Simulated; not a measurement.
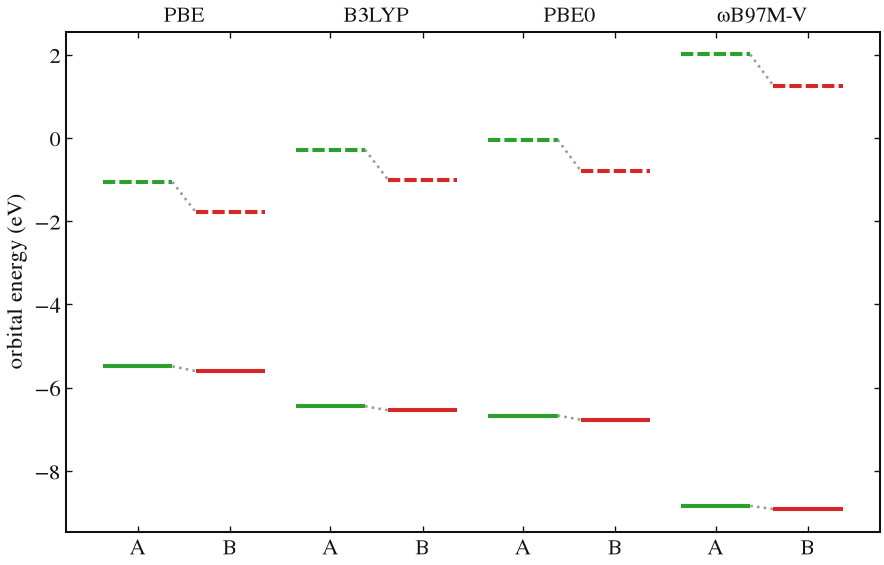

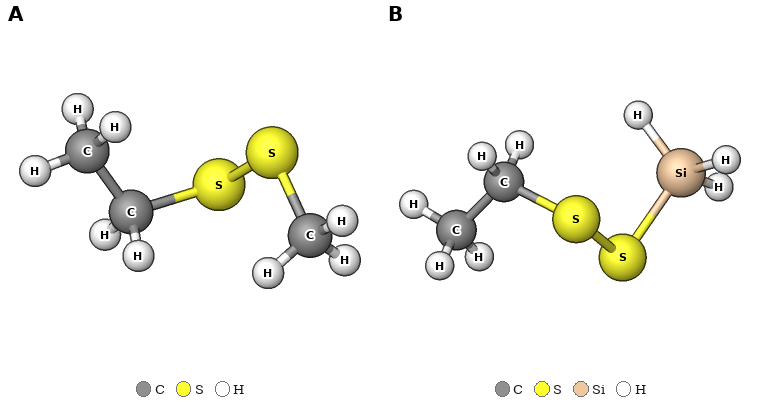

One change: A, C₃H₈S₂ (SMILES CCSSC), becomes B, C₂H₈S₂Si (SMILES CCSS[SiH3]). CH₃ on S is replaced by SiH₃. HOMO (solid) and LUMO (dashed) computed in def2-TZVPP at PBE0-D4/def2-TZVP geometries, both minima by their frequencies, gas phase. Empty levels above zero depend strongly on the basis.

What does the change do to HOMO and LUMO?

PBE: the HOMO falls by 0.11 eV, the LUMO falls by 0.72 eV, and the separation goes from 4.43 to 3.82 eV. B3LYP: the HOMO falls by 0.10 eV, the LUMO falls by 0.72 eV, and the separation goes from 6.16 to 5.54 eV. PBE0: the HOMO falls by 0.10 eV, the LUMO falls by 0.75 eV, and the separation goes from 6.62 to 5.98 eV. ωB97M-V: the HOMO falls by 0.08 eV, the LUMO falls by 0.75 eV, and the separation goes from 10.84 to 10.17 eV.

Do the functionals agree on the effect?

They agree on the direction for both levels; the HOMO shift lies between −0.11 and −0.08 eV and the LUMO shift between −0.75 and −0.72 eV, while the separations themselves differ by up to 6.4 eV between functionals.

Known limits of this run: one conformer of each flexible molecule.
